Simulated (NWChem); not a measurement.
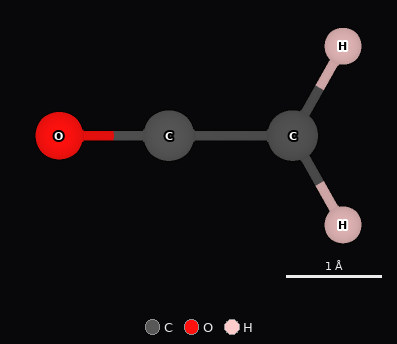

**Figure 1.** The structure as given in the input (ball-and-stick view, seen on its broad side).

Run report: C2H2O (charge −1), single-point calculation

The run: single-point calculation of C2H2O, charge −1, multiplicity 2. Method and program: SVWN5/aug-cc-pVDZ, UKS (NWChem 7.3.0).

The run did not end well. The geometry is that of the parent species in another charge or spin state. The geometry comes from this level: PBE0-D4/def2-TZVP.

**Input file**
```python
from ase.io import read
from ase.calculators.nwchem import NWChem

system = read('work.xyz')

calc = NWChem(
    label='work',
    theory='dft',
    memory='2200 mb',
    basis='aug-cc-pVDZ',
    basispar='spherical bse',
    charge=-1,
    dft={'xc': 'slater vwn_5', 'mult': '2', 'grid': 'xfine', 'convergence': 'energy 1e-08', 'iterations': '100', 'mulliken': None, 'print': 'low'},
    task='energy',
)
system.calc = calc

print("Total energy (eV):", round(system.get_potential_energy(), 6))
```

**File work.xyz**
```
5
C2H2O
C     -0.361800     0.279000    -0.270700
C      0.535300    -0.429800     0.362500
O      1.329000    -1.057000     0.922700
H     -1.204100    -0.217300    -0.729100
H     -0.248500     1.351400    -0.326800
```

**File work.nwi**
```
title "work"

permanent_dir work

scratch_dir work

start work

geometry units angstrom nocenter noautosym noautoz
  C  -3.6180000000000001e-01 2.7900000000000003e-01 -2.7070000000000000e-01
  C  5.3530000000000000e-01 -4.2980000000000002e-01 3.6249999999999999e-01
  O  1.3290000000000000e+00 -1.0569999999999999e+00 9.2269999999999996e-01
  H  -1.2040999999999999e+00 -2.1729999999999999e-01 -7.2909999999999997e-01
  H  -2.4850000000000000e-01 1.3513999999999999e+00 -3.2679999999999998e-01
end

charge -1

memory 2200 mb

basis spherical bse noprint
   * library aug-cc-pVDZ
end

dft
  xc slater vwn_5
  mult 2
  grid xfine
  convergence energy 1e-08
  iterations 100
  mulliken
  print low
end

task dft energy
```

Launched with:
```bash
export ASE_NWCHEM_COMMAND="nwchem PREFIX.nwi > PREFIX.nwo"
python run.py
```

**What the program printed**
```
0:dft energy failed:Received an Error in Communication
--------------------------------------------------------------------------
MPI_ABORT was invoked on rank 0 in communicator MPI COMM 3 DUP FROM 0
  Proc: [[62050,0],0]
  Errorcode: -1

NOTE: invoking MPI_ABORT causes Open MPI to kill all MPI processes.
You may or may not see output from other processes, depending on
exactly when Open MPI kills them.
--------------------------------------------------------------------------
ase.calculators.calculator.CalculationFailed: Calculator "nwchem" failed with command "nwchem work.nwi > work.nwo" failed in . with error code 255
```

**What the run reported**

- outcome: not converged
- hardware: 1 thread of Intel Xeon (Granite Rapids), 192 GiB of memory available, shared host
- wall time: 2 min
- peak memory: 0.12 GiB

**What went wrong**

The run did not converge. Its last values are not results. Notes on the run: dft energy failed.
